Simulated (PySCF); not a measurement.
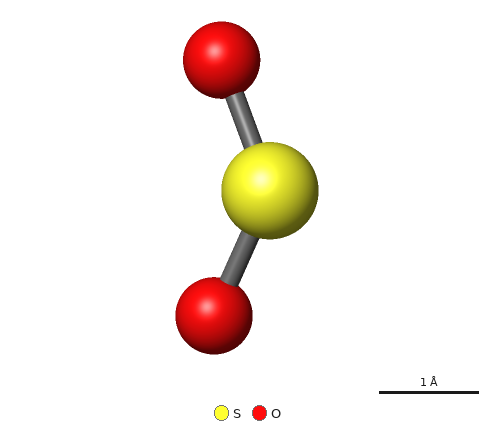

Rendered structure (ball-and-stick style).

Charge +1, doublet. Computed geometry: PBE0/def2-TZVP optimisation.

Which formula does it have?

Answer. SO₂⁺, 3 atoms: 1 sulfur and 2 oxygen.

How many bonds of each kind are drawn?

Answer. 2 O–S. Sticks follow a distance rule.

More results for the same structure follow; atom numbers are the same in all pictures, views and colours differ.

### Symmetry

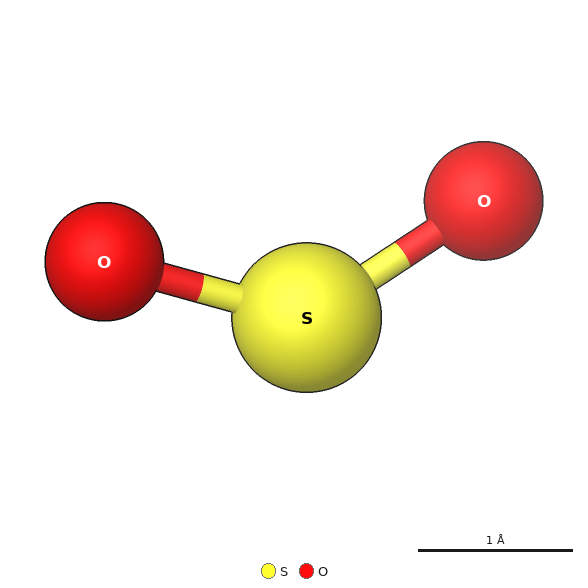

Depth is shown by fading: the farther an atom, the more it takes the colour of the background. Masses are those of the most abundant isotopes; constants are for the rigid equilibrium geometry.

What kind of rotor is it, and what are its rotational constants in GHz?

Answer. An asymmetric top (C2v): A = 97.2, B = 9.38, C = 8.55 GHz. Ray's parameter κ is −0.98, close to the prolate limit.

### Vibrations

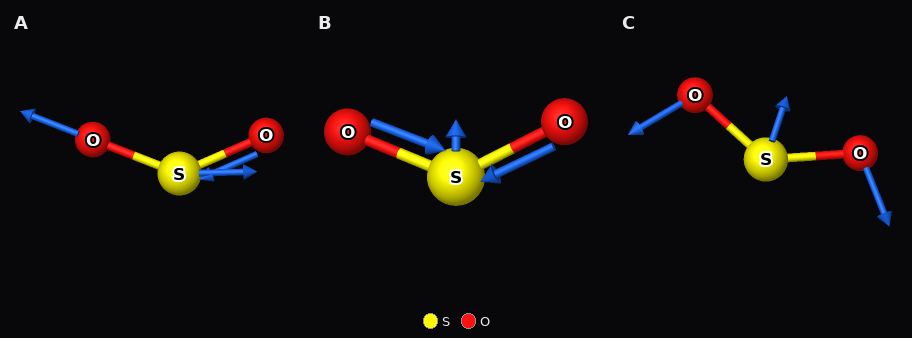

3 normal modes of one molecule or complex, as arrows. Harmonic vibrations computed with UKS-based PBE0, S def2-TZVP, O def2-TZVP; non-relativistic; density fitting (PySCF 2.14.0) at a stationary point of the same level.

Match the panels to the wavenumbers 424 cm⁻¹, 1154 cm⁻¹, 1346 cm⁻¹.

Answer. A: 1346 cm⁻¹, out-of-phase stretching of 2 O–S bonds
B: 1154 cm⁻¹, in-phase stretching of 2 O–S bonds
C: 424 cm⁻¹, O–S–O bending

### Spin distribution

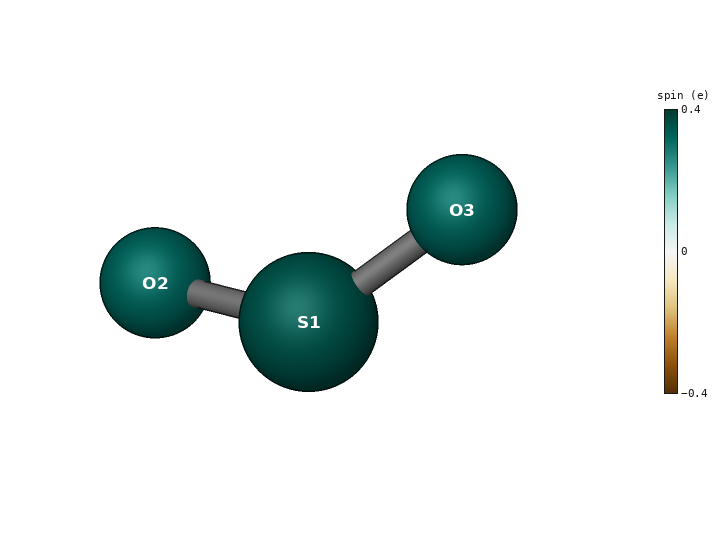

Atoms are coloured by their Mulliken spin populations. Method: UKS-based PBE0, S def2-TZVP, O def2-TZVP; non-relativistic; density fitting (PySCF 2.14.0).

Give the Mulliken spin populations atom by atom.

```
atom  value (e)
  S1       0.35
  O2       0.32
  O3       0.32
```

### Electronic properties

Level of theory: UKS-based PBE0, S def2-TZVP, O def2-TZVP; non-relativistic; density fitting (PySCF 2.14.0).

Estimate the ⟨S²⟩ of the determinant.

Answer. 0.758.

What is the mean static polarisability?

Answer. 20.0 bohr³.

Estimate the ideal-gas entropy at 298 K (rigid rotor, harmonic).

Answer. 253.6 J/(mol K).

Give the HOMO energy (Kohn–Sham orbital) at this level.

Answer. −18.91 eV.

### Charges

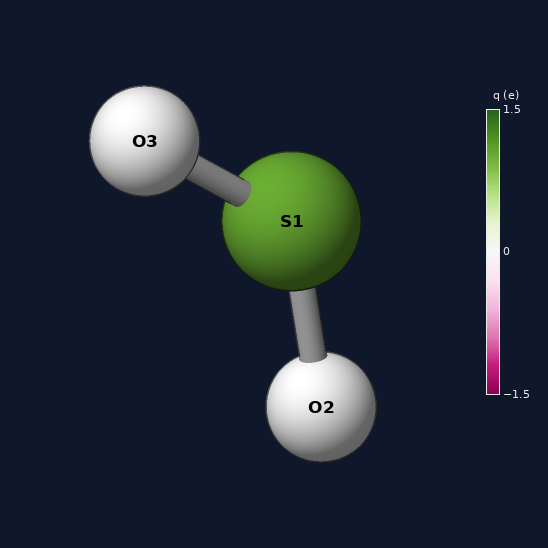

Atoms are coloured by their Mulliken charges. Properties computed with UKS-based PBE0, S def2-TZVP, O def2-TZVP; non-relativistic; density fitting (PySCF 2.14.0).

Give the Mulliken charges atom by atom.

```
atom  value (e)
  S1       1.04
  O2      −0.02
  O3      −0.02
```

Mulliken values depend strongly on the basis set.

Timing: the PySCF run behind this (3 atoms in its input) took 16 s of wall time on 4 threads of Arm Neoverse V2. The host was shared with other jobs, which can slow a run.
